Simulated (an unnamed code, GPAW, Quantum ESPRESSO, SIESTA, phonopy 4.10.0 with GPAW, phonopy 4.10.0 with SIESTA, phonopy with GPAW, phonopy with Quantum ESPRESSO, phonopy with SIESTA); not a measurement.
# KH3Pb (Pm-3m): modes at Γ in several programs, part 2 of 2

Is this structure of KH3Pb (Pm-3m) stable at the zone centre, and do the programs agree?

Quantum ESPRESSO 7.5; DFT LDA, plane waves, GBRV ultrasoft pseudopotentials (first level; the others are named where they enter).

So far, highest optical zone-centre mode (no LO-TO term) (cm⁻¹): step 5 (from forces to phonons, Quantum ESPRESSO LDA (own cell)) 332.

The structure was built from a prototype and need not be the compound's stable phase.

## 7. Displaced cells, GPAW LDA (own cell)

Level of this step: DFT LDA, scalar-relativistic, plane waves, GPAW PAW setups (GPAW).

File forces.py:

```python
import os
import numpy as np
from ase.io import read, write
from gpaw import GPAW, PW, FermiDirac
from glob import glob
from ase.parallel import parprint, world

def calculator(label):
    return GPAW(mode=PW(650), xc='LDA', kpts={'size': (6, 6, 6), 'gamma': True}, occupations=FermiDirac(0.01),
                convergence={'forces': 1e-4, 'density': 1e-7}, maxiter=200, txt=label + '.txt')

forces = []
for name in sorted(glob('POSCAR-*')):
    atoms = read(name, format='vasp')
    atoms.calc = calculator(name.replace('POSCAR', 'disp'))
    forces.append(atoms.get_forces())
    parprint(name, 'energy', round(atoms.get_potential_energy(), 6), 'eV  largest force', round(float(abs(forces[-1]).max()), 5), 'eV/A', flush=True)
if world.rank == 0:
    np.save('forces.npy', np.array(forces))
```

File POSCAR:

```
K  Pb H 
 1.0000000000000000
     4.4039191999999980    0.0000000000000000    0.0000000000000000
     0.0000000000000000    4.4039191999999980    0.0000000000000000
     0.0000000000000000    0.0000000000000000    4.4039191999999980
 K   Pb  H  
   1   1   3
Direct
  0.0000000000000000  0.0000000000000000  0.0000000000000000
  0.5000000000000000  0.5000000000000000  0.5000000000000000
  0.5000000000000000  0.5000000000000000  0.0000000000000000
  0.5000000000000000  0.0000000000000000  0.5000000000000000
  0.0000000000000000  0.5000000000000000  0.5000000000000000
```

File displace.py:

```python
import phonopy
from phonopy.interface.calculator import read_crystal_structure, write_supercells_with_displacements

cell, info = read_crystal_structure('POSCAR', interface_mode='vasp')
ph = phonopy.Phonopy(cell, supercell_matrix=[1, 1, 1], primitive_matrix='P')
ph.generate_displacements(distance=0.02)
write_supercells_with_displacements('vasp', ph.supercell, ph.supercells_with_displacements)
ph.save('phonopy_disp.yaml')
print(len(ph.supercells_with_displacements), 'displaced supercells of', len(ph.supercell), 'atoms')
```

Command:

```bash
$ python displace.py
$ mpirun -n 4 gpaw python forces.py
```

The program printed:

```text
POSCAR-001 energy -15.874242 eV  largest force 0.02018 eV/A
POSCAR-002 energy -15.874204 eV  largest force 0.04799 eV/A
POSCAR-003 energy -15.874761 eV  largest force 0.06134 eV/A
```

Numbers from this step:

| Item | Value |
| --- | --- |
| net force left over, by displaced cell | 0, 0, 0 eV/Å |

The largest force components lie between 0.020 and 0.061 eV/Å. The forces are taken at 650 eV, well under the cutoff of the relaxation, so they carry a larger basis error.

## 8. From forces to phonons, GPAW LDA (own cell)

File phonons.py:

```python
import numpy as np
import phonopy

ph = phonopy.load('phonopy_disp.yaml', produce_fc=False, is_nac=False)
f = np.load('forces.npy')
ph.forces = f - f.mean(axis=1, keepdims=True)
ph.produce_force_constants()
ph.symmetrize_force_constants()
ph.run_qpoints([[0, 0, 0]])
print('THz', np.round(ph.qpoints.frequencies[0], 3))
ph.set_irreps([0, 0, 0], degeneracy_tolerance=0.05)
ph.show_irreps()
```

Command:

```bash
$ python phonons.py
```

The program printed:

```text
THz [-33.259 -33.259 -33.259  -7.45   -7.45   -7.45   -0.     -0.      0.
   1.356   1.356   1.356   9.793   9.793   9.793]

-------------------------------
  Irreducible representations
-------------------------------
q-point: [0. 0. 0.]
Point group: m-3m
Point group at q-point: m-3m

Original rotation matrices:

     1         2         3         4         5         6
 --------  --------  --------  --------  --------  --------
  1  0  0  -1  0  0   0 -1  0   0  1  0  -1  0  0   1  0  0
  0  1  0   0 -1  0   1  0  0  -1  0  0   0 -1  0   0  1  0
  0  0  1   0  0 -1   0  0  1   0  0 -1   0  0  1   0  0 -1

     7         8         9        10        11        12
 --------  --------  --------  --------  --------  --------
  0  1  0   0 -1  0   1  0  0  -1  0  0   0 -1  0   0  1  0
 -1  0  0   1  0  0   0 -1  0   0  1  0  -1  0  0   1  0  0
  0  0  1   0  0 -1   0  0 -1   0  0  1   0  0 -1   0  0  1

    13        14        15        16        17        18
 --------  --------  --------  --------  --------  --------
 -1  0  0   1  0  0   0  1  0   0 -1  0   0  0  1   0  0 -1
  0  1  0   0 -1  0   1  0  0  -1  0  0   1  0  0  -1  0  0
  0  0 -1   0  0  1   0  0 -1   0  0  1   0  1  0   0 -1  0

    19        20        21        22        23        24
 --------  --------  --------  --------  --------  --------
  0  0  1   0  0 -1   0  0  1   0  0 -1   0  0  1   0  0 -1
  0 -1  0   0  1  0  -1  0  0   1  0  0   0  1  0   0 -1  0
  1  0  0  -1  0  0   0 -1  0   0  1  0  -1  0  0   1  0  0

    25        26        27        28        29        30
 --------  --------  --------  --------  --------  --------
  0  0 -1   0  0  1   0  0 -1   0  0  1   0  0 -1   0  0  1
  1  0  0  -1  0  0   0 -1  0   0  1  0  -1  0  0   1  0  0
  0 -1  0   0  1  0  -1  0  0   1  0  0   0  1  0   0 -1  0

    31        32        33        34        35        36
 --------  --------  --------  --------  --------  --------
  0  0 -1   0  0  1   0  1  0   0 -1  0   1  0  0  -1  0  0
[...]
37        38        39        40        41        42
 --------  --------  --------  --------  --------  --------
[...]
43        44        45        46        47        48
 --------  --------  --------  --------  --------  --------
[...]
Transformation matrix:

 1.000  0.000  0.000
 0.000  1.000  0.000
 0.000  0.000  1.000

Rotation matrices after transformation matrix:

     E         i        C4        S4       C4^2       sgh
 --------  --------  --------  --------  --------  --------
[...]
C4        S4       C4^2       sgh       C2        sgd
 --------  --------  --------  --------  --------  --------
[...]
C4^2       sgh       C2        sgd       C3        S6
 --------  --------  --------  --------  --------  --------
[...]
C2        sgd       C3        S6        C4        S4
 --------  --------  --------  --------  --------  --------
[...]
C3        S6        C2        sgd       C3        S6
 --------  --------  --------  --------  --------  --------
[...]
C4        S4        C3        S6        C4        S4
 --------  --------  --------  --------  --------  --------
[...]
0  1  0   0 -1  0   0  0  1   0  0 -1   0  0  1   0  0 -1
  1  0  0  -1  0  0   1  0  0  -1  0  0   0 -1  0   0  1  0

    C3        S6        C2        sgd       C3        S6
 --------  --------  --------  --------  --------  --------
  0 -1  0   0  1  0  -1  0  0   1  0  0   0 -1  0   0  1  0
  0  0  1   0  0 -1   0  0  1   0  0 -1   0  0 -1   0  0  1
 -1  0  0   1  0  0   0  1  0   0 -1  0   1  0  0  -1  0  0

    C2        sgd       C3        S6        C4        S4
 --------  --------  --------  --------  --------  --------
 -1  0  0   1  0  0   0  1  0   0 -1  0   1  0  0  -1  0  0
  0  0 -1   0  0  1   0  0 -1   0  0  1   0  0 -1   0  0  1
  0 -1  0   0  1  0  -1  0  0   1  0  0   0  1  0   0 -1  0

Character table:

  1 ( -33.259): T1u
    ( 3,   0.0) ( 3, 180.0) ( 1,   0.0) ( 1, 180.0) ( 1, 180.0) ( 1,   0.0)
    ( 1,   0.0) ( 1, 180.0) ( 1, 180.0) ( 1,   0.0) ( 1, 180.0) ( 1,   0.0)
    ( 1, 180.0) ( 1,   0.0) ( 1, 180.0) ( 1,   0.0) ( 0,   0.0) ( 0,   0.0)
    ( 1, 180.0) ( 1,   0.0) ( 0,   0.0) ( 0,   0.0) ( 1,   0.0) ( 1, 180.0)
    ( 0,   0.0) ( 0,   0.0) ( 1, 180.0) ( 1,   0.0) ( 0,   0.0) ( 0,   0.0)
    ( 1,   0.0) ( 1, 180.0) ( 0,   0.0) ( 0,   0.0) ( 1,   0.0) ( 1, 180.0)
    ( 0,   0.0) ( 0,   0.0) ( 1, 180.0) ( 1,   0.0) ( 0,   0.0) ( 0,   0.0)
    ( 1, 180.0) ( 1,   0.0) ( 0,   0.0) ( 0,   0.0) ( 1,   0.0) ( 1, 180.0)

  4 (  -7.450): T2u
    ( 3,   0.0) ( 3, 180.0) ( 1, 180.0) ( 1,   0.0) ( 1, 180.0) ( 1,   0.0)
    ( 1, 180.0) ( 1,   0.0) ( 1, 180.0) ( 1,   0.0) ( 1,   0.0) ( 1, 180.0)
    ( 1, 180.0) ( 1,   0.0) ( 1,   0.0) ( 1, 180.0) ( 0,   0.0) ( 0,   0.0)
    ( 1,   0.0) ( 1, 180.0) ( 0,   0.0) ( 0,   0.0) ( 1, 180.0) ( 1,   0.0)
    ( 0,   0.0) ( 0,   0.0) ( 1,   0.0) ( 1, 180.0) ( 0,   0.0) ( 0,   0.0)
    ( 1, 180.0) ( 1,   0.0) ( 0,   0.0) ( 0,   0.0) ( 1, 180.0) ( 1,   0.0)
    ( 0,   0.0) ( 0,   0.0) ( 1,   0.0) ( 1, 180.0) ( 0,   0.0) ( 0,   0.0)
    ( 1,   0.0) ( 1, 180.0) ( 0,   0.0) ( 0,   0.0) ( 1, 180.0) ( 1,   0.0)

  7 (  -0.000): T1u
[...]
10 (   1.356): T1u
[...]
13 (   9.793): T1u
    ( 3,   0.0) ( 3, 180.0) ( 1,   0.0) ( 1, 180.0) ( 1, 180.0) ( 1,   0.0)
    ( 1,   0.0) ( 1, 180.0) ( 1, 180.0) ( 1,   0.0) ( 1, 180.0) ( 1,   0.0)
    ( 1, 180.0) ( 1,   0.0) ( 1, 180.0) ( 1,   0.0) ( 0,   0.0) ( 0,   0.0)
    ( 1, 180.0) ( 1,   0.0) ( 0,   0.0) ( 0,   0.0) ( 1,   0.0) ( 1, 180.0)
    ( 0,   0.0) ( 0,   0.0) ( 1, 180.0) ( 1,   0.0) ( 0,   0.0) ( 0,   0.0)
    ( 1,   0.0) ( 1, 180.0) ( 0,   0.0) ( 0,   0.0) ( 1,   0.0) ( 1, 180.0)
    ( 0,   0.0) ( 0,   0.0) ( 1, 180.0) ( 1,   0.0) ( 0,   0.0) ( 0,   0.0)
    ( 1, 180.0) ( 1,   0.0) ( 0,   0.0) ( 0,   0.0) ( 1,   0.0) ( 1, 180.0)
```

Numbers from this step:

```yaml
highest_optical_zone_centre_mode_no_lo_to_term: 326.7 cm⁻¹
lowest_optical_zone_centre_mode: -1109 cm⁻¹
```

No LO-TO term; unit eigenvectors of the mass-weighted matrix. The modes at Γ (shares of kinetic energy by element, %) (negative means imaginary):

| mode | frequency (cm⁻¹) | symmetry | K % | Pb % | H % |
| --- | --- | --- | --- | --- | --- |
| 1 | -1109.4 | T1u | 0 | 0 | 100 |
| 2 | -1109.4 | T1u | 0 | 0 | 100 |
| 3 | -1109.4 | T1u | 0 | 0 | 100 |
| 4 | -248.5 | T2u | 0 | 0 | 100 |
| 5 | -248.5 | T2u | 0 | 0 | 100 |
| 6 | -248.5 | T2u | 0 | 0 | 100 |
| 7 | 0.0 | T1u | 16 | 83 | 1 |
| 8 | 0.0 | T1u | 16 | 83 | 1 |
| 9 | 0.0 | T1u | 16 | 83 | 1 |
| 10 | 45.2 | T1u | 83 | 15 | 2 |
| 11 | 45.2 | T1u | 83 | 15 | 2 |
| 12 | 45.2 | T1u | 83 | 15 | 2 |
| 13 | 326.7 | T1u | 1 | 2 | 97 |
| 14 | 326.7 | T1u | 1 | 2 | 97 |
| 15 | 326.7 | T1u | 1 | 2 | 97 |

The highest optical mode goes from 332 cm⁻¹ in the first level to 327 cm⁻¹, in a cell 0.3 % smaller.

## 9. Side by side: Quantum ESPRESSO LDA GBRV ultrasoft 40 (own cell) and GPAW LDA 650 (own cell)

Both runs label their modes, so like is set beside like.

Worked out from the results:

```yaml
root_mean_square_difference: 91.92 cm⁻¹
largest_difference: 155.2 cm⁻¹
```

Optical modes, paired by symmetry label. Frequencies side by side, by row:

```csv
q (reciprocal lattice),mode,Quantum ESPRESSO LDA GBRV ultrasoft 40 (own cell) (cm⁻¹),GPAW LDA 650 (own cell) (cm⁻¹)
0 0 0,1,-1011,-1109
0 0 0,2,-1011,-1109
0 0 0,3,-1011,-1109
0 0 0,4,-93.25,-248.5
0 0 0,5,-93.25,-248.5
0 0 0,6,-93.25,-248.5
0 0 0,10,44.82,45.25
0 0 0,11,44.82,45.25
0 0 0,12,44.82,45.25
0 0 0,13,332.5,326.7
0 0 0,14,332.5,326.7
0 0 0,15,332.5,326.7
```

The largest difference on the solved modes is 155.2 cm⁻¹, 15 % of the first level's largest frequency in size, on a mode that goes from 93i to 248i cm⁻¹.

## 10. Displaced cells, SIESTA LDA SZP

Strictly confined atomic orbitals (SZP) keep the basis small; forces then carry an error of the basis and a ripple from the real-space grid.

This step: DFT LDA, numerical atomic orbitals (SZP), PseudoDojo norm-conserving pseudopotentials converted to PSML (SIESTA 5.4.2).

File forces.py:

```python
import os
import numpy as np
from ase.io import read, write
from ase.units import Rydberg
from ase.calculators.siesta import Siesta
from ase.calculators.siesta.parameters import Species
from glob import glob

def calculator(label):
    return Siesta(label='siesta', directory=label, command='mpirun -n 4 siesta < PREFIX.fdf > PREFIX.out', xc='PW92', basis_set='SZP',
                  energy_shift=0.002 * Rydberg, mesh_cutoff=800 * Rydberg, spin='non-polarized', pseudo_path=os.path.abspath('pseudo'), symlink_pseudos=True,
                  species=[Species(symbol=e, basis_set='SZP', pseudopotential=e + '.psml') for e in ['K', 'Pb', 'H']],
                  fdf_arguments={'kgrid.MonkhorstPack': ['6 0 0 0.0', '0 6 0 0.0', '0 0 6 0.0'], 'SCF.DM.Tolerance': 1e-6, 'MaxSCFIterations': 200, 'SCF.MustConverge': True,
                                 'ElectronicTemperature': '0.01 eV', 'SCF.Mixer.Weight': 0.2, 'SCF.Mixer.History': 8, 'Diag.ParallelOverK': True,
                                 'Grid.CellSampling': ['0.5 0.5 0.0', '0.5 0.0 0.5', '0.0 0.5 0.5']})

forces = []
for name in sorted(glob('POSCAR-*')):
    atoms = read(name, format='vasp')
    atoms.calc = calculator(name.replace('POSCAR', 'disp'))
    forces.append(atoms.get_forces())
    print(name, 'energy', round(atoms.get_potential_energy(), 6), 'eV  largest force', round(float(abs(forces[-1]).max()), 5), 'eV/A', flush=True)
np.save('forces.npy', np.array(forces))
```

File POSCAR:

```
K  Pb H 
 1.0000000000000000
     4.4077121000000021    0.0000000000000000    0.0000000000000000
     0.0000000000000000    4.4077121000000021    0.0000000000000000
     0.0000000000000000    0.0000000000000000    4.4077121000000021
 K   Pb  H  
   1   1   3
Direct
  0.0000000000000000  0.0000000000000000  0.0000000000000000
  0.5000000000000000  0.5000000000000000  0.5000000000000000
  0.5000000000000000  0.5000000000000000  0.0000000000000000
  0.5000000000000000  0.0000000000000000  0.5000000000000000
  0.0000000000000000  0.5000000000000000  0.5000000000000000
```

displace.py is that of step 7.

Command:

```bash
$ python displace.py
$ python forces.py
```

The program printed:

```text
POSCAR-001 energy -2771.719794 eV  largest force 0.02005 eV/A
POSCAR-002 energy -2771.719723 eV  largest force 0.03131 eV/A
POSCAR-003 energy -2771.720188 eV  largest force 0.03767 eV/A
```

Numbers from this step:

```yaml
net_force_left_over_by_displaced_cell: 0, 1.50e-4, 1.00e-5 eV/Å
```

The largest force components lie between 0.020 and 0.038 eV/Å.

## 11. From forces to phonons, SIESTA LDA SZP

phonons.py is that of step 8.

Command:

```bash
$ python phonons.py
```

The program printed:

```text
THz [-25.911 -25.911 -25.911  -0.     -0.      0.      2.474   2.474   2.474
   7.27    7.27    7.27   12.057  12.057  12.057]

-------------------------------
  Irreducible representations
-------------------------------
q-point: [0. 0. 0.]
Point group: m-3m
Point group at q-point: m-3m

Original rotation matrices:

     1         2         3         4         5         6
 --------  --------  --------  --------  --------  --------
  1  0  0  -1  0  0   0 -1  0   0  1  0  -1  0  0   1  0  0
  0  1  0   0 -1  0   1  0  0  -1  0  0   0 -1  0   0  1  0
  0  0  1   0  0 -1   0  0  1   0  0 -1   0  0  1   0  0 -1

     7         8         9        10        11        12
 --------  --------  --------  --------  --------  --------
[...]
13        14        15        16        17        18
 --------  --------  --------  --------  --------  --------
[...]
37        38        39        40        41        42
[...]
43        44        45        46        47        48
[...]
Transformation matrix:

 1.000  0.000  0.000
[...]
C2        sgd       C3        S6        C4        S4
[...]
C3        S6        C2        sgd       C3        S6
[...]
C4        S4        C3        S6        C4        S4
[...]
C3        S6        C2        sgd       C3        S6
 --------  --------  --------  --------  --------  --------
[...]
C2        sgd       C3        S6        C4        S4
 --------  --------  --------  --------  --------  --------
[...]
0  0 -1   0  0  1   0  0 -1   0  0  1   0  0 -1   0  0  1
  0 -1  0   0  1  0  -1  0  0   1  0  0   0  1  0   0 -1  0

Character table:

  1 ( -25.911): T1u
    ( 3,   0.0) ( 3, 180.0) ( 1,   0.0) ( 1, 180.0) ( 1, 180.0) ( 1,   0.0)
    ( 1,   0.0) ( 1, 180.0) ( 1, 180.0) ( 1,   0.0) ( 1, 180.0) ( 1,   0.0)
    ( 1, 180.0) ( 1,   0.0) ( 1, 180.0) ( 1,   0.0) ( 0,   0.0) ( 0,   0.0)
[...]
4 (  -0.000): T1u
[...]
7 (   2.474): T1u
[...]
10 (   7.270): T2u
[...]
13 (  12.057): T1u
[...]
( 0,   0.0) ( 0,   0.0) ( 1, 180.0) ( 1,   0.0) ( 0,   0.0) ( 0,   0.0)
    ( 1, 180.0) ( 1,   0.0) ( 0,   0.0) ( 0,   0.0) ( 1,   0.0) ( 1, 180.0)
```

Worked out from the results:

* highest optical zone-centre mode (no LO-TO term): 402.2 cm⁻¹
* lowest optical zone-centre mode: -864.3 cm⁻¹

No LO-TO term; unit eigenvectors of the mass-weighted matrix. The modes at Γ (shares of kinetic energy by element, %) (negative means imaginary):

```csv
mode,frequency (cm⁻¹),symmetry,K %,Pb %,H %
1,-864.3,T1u,0,0,100
2,-864.3,T1u,0,0,100
3,-864.3,T1u,0,0,100
4,0.0,T1u,16,83,1
5,0.0,T1u,16,83,1
6,0.0,T1u,16,83,1
7,82.5,T1u,84,15,0
8,82.5,T1u,84,15,0
9,82.5,T1u,84,15,0
10,242.5,T2u,0,0,100
11,242.5,T2u,0,0,100
12,242.5,T2u,0,0,100
13,402.2,T1u,0,1,99
14,402.2,T1u,0,1,99
15,402.2,T1u,0,1,99
```

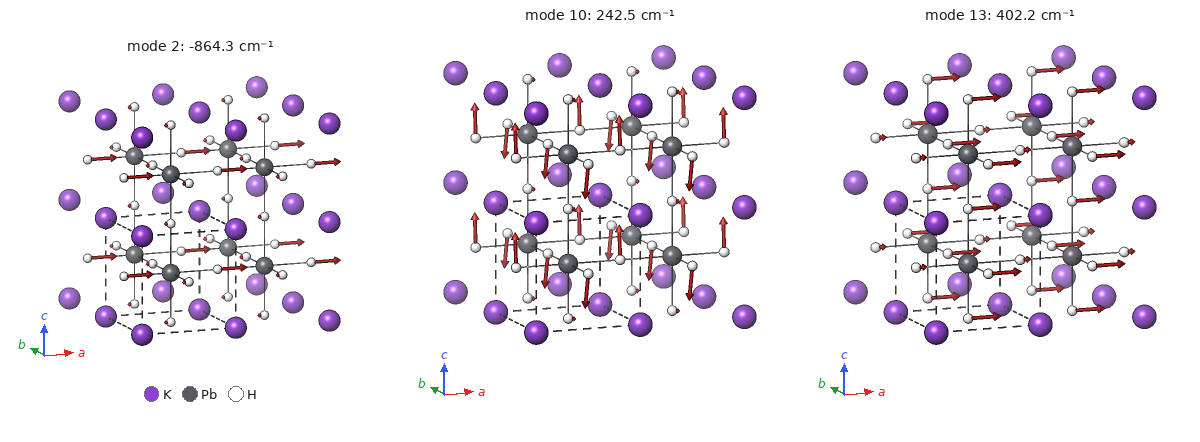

Displacement patterns of modes 2, 10 and 13 at Γ; arrows are exaggerated. 2×2×2 cells are drawn. Some periodic images of atoms are drawn too.

The highest optical mode goes from 332 cm⁻¹ in the first level to 402 cm⁻¹ in the same cell.

## 12. The two compared: Quantum ESPRESSO LDA GBRV ultrasoft 40 (own cell) and SIESTA LDA SZP

Worked out from the results:

```yaml
root_mean_square_difference: 187.4 cm⁻¹
largest_difference: 335.7 cm⁻¹
```

Optical modes, paired by symmetry label. Frequencies side by side, by row:

```csv
q (reciprocal lattice),mode,Quantum ESPRESSO LDA GBRV ultrasoft 40 (own cell) (cm⁻¹),SIESTA LDA SZP (cm⁻¹)
0 0 0,1,-1011,-864.3
0 0 0,2,-1011,-864.3
0 0 0,3,-1011,-864.3
0 0 0,4,-93.25,242.5
0 0 0,5,-93.25,242.5
0 0 0,6,-93.25,242.5
0 0 0,10,44.82,82.51
0 0 0,11,44.82,82.51
0 0 0,12,44.82,82.51
0 0 0,13,332.5,402.2
0 0 0,14,332.5,402.2
0 0 0,15,332.5,402.2
```

The largest difference on the solved modes is 335.7 cm⁻¹, 33 % of the first level's largest frequency in size, on a mode that goes from 93i to 242 cm⁻¹.

## 13. The ladder

Results are set side by side.

Optical modes at the zone centre, no LO-TO term. Levels:

| level | volume (Å³/atom) | highest (cm⁻¹) | median (cm⁻¹) | lowest optical (cm⁻¹) | imaginary modes |
| --- | --- | --- | --- | --- | --- |
| Quantum ESPRESSO LDA GBRV ultrasoft 40 (own cell) | 17.13 | 332.5 | -24.2 | -1011 | 6 |
| GPAW LDA 650 (own cell) | 17.08 | 326.7 | -101.6 | -1109 | 6 |
| SIESTA LDA SZP | 17.13 | 402.2 | 162.5 | -864.3 | 3 |

The highest mode spans 326.7 to 402.2 cm⁻¹ over the rows.

## 14. Summary of results

```json
{"space group after relaxation": "Pm-3m", "highest and lowest optical mode, Quantum ESPRESSO LDA GBRV ultrasoft 40 (own cell)": "332 and -1011 cm⁻¹", "highest and lowest optical mode, GPAW LDA 650 (own cell)": "327 and -1109 cm⁻¹", "highest and lowest optical mode, SIESTA LDA SZP": "402 and -864 cm⁻¹", "highest optical zone-centre mode (no LO-TO term) (first level)": "332.5 cm⁻¹"}
```

What this shows: With Quantum ESPRESSO LDA the optical modes of KH3Pb at the zone centre run from 1011i to 332 cm⁻¹, so the structure is a saddle point at this level. Without the LO-TO term the highest polar mode is the transverse one. In the first level's cell, SIESTA LDA SZP misses Quantum ESPRESSO LDA GBRV ultrasoft 40 by 19 % of its largest frequency in size (root mean square). Each in its own relaxed cell, GPAW LDA 650 misses Quantum ESPRESSO LDA GBRV ultrasoft 40 by 9.1 % of its largest frequency in size (root mean square). GPAW LDA 650 (own cell) and SIESTA LDA SZP stand 27 % apart by the same measure. Imaginary modes count as negative numbers here; near zero a small change of the force constants moves a frequency far, so these shares overstate differences in soft modes and another measure could rank the levels otherwise. Every level has imaginary modes at the zone centre, so this structure is a saddle point. No LO-TO term was added to the displaced-cell results, so polar modes near Γ lack their splitting. These are harmonic frequencies at zero temperature: anharmonic shifts and linewidths and thermal expansion are left out. Spin-orbit coupling is left out, which can matter for the heavy elements here. The unnamed code's run uses PAW files made for PBE under another functional. The structure is a hypothetical one, built on a prototype.

[Host names and launcher messages were left out of these logs when they were recorded.]

[Logs are printed without paths, hosts, clocks, repeated set-up lines and the standing remarks that a program may print on its own settings, such as how far it seeks lower states.]

[Hosts, paths, dates, database ids (printed as entryN), source tags and the programs' standing remarks are cut or masked in the printed files.]
